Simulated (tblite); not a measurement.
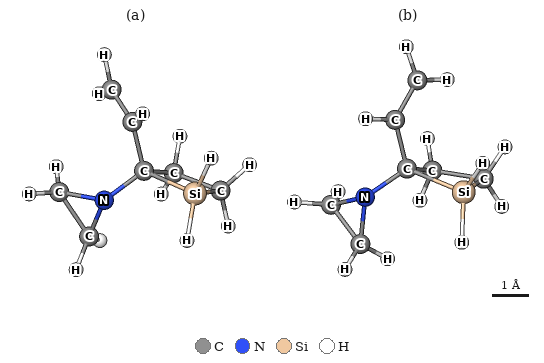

The structure of C₇H₁₃NSi before (left) and after (right) a relaxation, at one scale.

The picture is a ball-and-stick view, seen at a tilt.

These are results of GFN2-xTB geometry optimisation, gas phase in tblite 0.8.0, not measurements. 

Question: What changed between the two?

Answer: The energy falls by 80.8 kJ/mol in 217 geometry steps. The atom that moves furthest after the best rigid fit is an H atom (2.31 Å). Largest moves by element: H 2.31 Å, C 1.06 Å, N 0.34 Å, Si 0.17 Å. Near-neighbour distances that change, for instance: C–Si 1.842 → 1.910 Å, C–Si 1.878 → 1.945 Å, C–C 1.534 → 1.481 Å, C–C 1.504 → 1.553 Å. Bond angles that change, for instance: C–C–H 107.0° → 114.1°, C–C–H 118.4° → 111.3°, H–C–H 113.8° → 107.1°. Among other motions, torsion angles change about C–C by about 80°, C–N by about 35°.

Run time: the GFN2-xTB geometry optimisation behind this (22 atoms in its input) took 3.7 s (wall time) on one thread of Arm Neoverse N1, with a peak memory of 0.18 GiB. The host was shared, so the time is rough.
